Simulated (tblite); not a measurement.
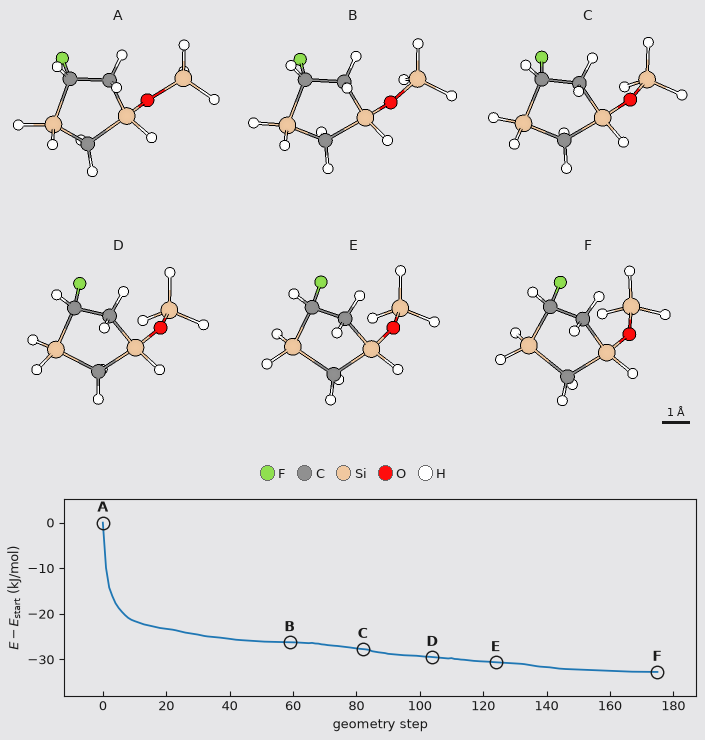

Frames of a relaxation of C3H11FOSi3, marked on the history of the run. The picture is a ball-and-stick view, seen at a tilt.

Computed with GFN2-xTB geometry optimisation, gas phase (tblite 0.8.0). 

**Describe the path.**

The energy falls by 32.7 kJ/mol in 175 geometry steps. The largest move after the best rigid fit is that of an H atom, 2.07 Å. By element the largest moves are H 2.07 Å, F 1.09 Å, Si 0.86 Å, O 0.85 Å, C 0.58 Å. Some distances before and after: C–F 1.355 → 1.400 Å, C–Si 1.886 → 1.929 Å, O–Si 1.649 → 1.619 Å, H–Si 1.488 → 1.460 Å. Among the angles between lasting bonds that change: C–Si–H 108.9° → 117.3°, Si–O–Si 140.8° → 149.1°, C–Si–H 106.9° → 114.6°. Among other motions, torsion angles change about O–Si by about 125°, O–Si by about 120°, C–Si by about 35°. From step 0 to 59: an H atom moves most (0.66 Å), energy −26.2 kJ/mol. From step 59 to 82: an H atom moves most (0.62 Å), energy −1.49 kJ/mol. From step 82 to 104: an H atom moves most (0.66 Å), energy −1.75 kJ/mol. From step 104 to 124: an H atom moves most (0.48 Å), energy −1.15 kJ/mol. From step 124 to 175: an H atom moves most (0.46 Å), energy −2.13 kJ/mol.

| step | E − E(0), kJ/mol |
| --- | --- |
| 0 | 0.00 |
| 1 | -9.92 |
| 2 | -14.22 |
| 3 | -16.11 |
| 4 | -17.67 |
| 5 | -18.71 |
| 6 | -19.54 |
| 7 | -20.26 |
| 8 | -20.87 |
| 9 | -21.30 |
| 10 | -21.58 |
| 19 | -23.20 |
| 27 | -24.22 |
| 36 | -25.13 |
| 45 | -25.82 |
| 53 | -26.12 |
| 62 | -26.30 |
| 71 | -26.85 |
| 79 | -27.48 |
| 88 | -28.51 |
| 97 | -29.11 |
| 106 | -29.59 |
| 114 | -30.06 |
| 123 | -30.56 |
| 132 | -30.95 |
| 140 | -31.65 |
| 149 | -32.17 |
| 158 | -32.43 |
| 166 | -32.67 |
| 175 | -32.73 |

The GFN2-xTB geometry optimisation behind this (19 atoms in its input) took 3.1 s on one thread of Arm Neoverse N1, with a peak memory of 0.18 GiB. The host was shared, so the time is rough.
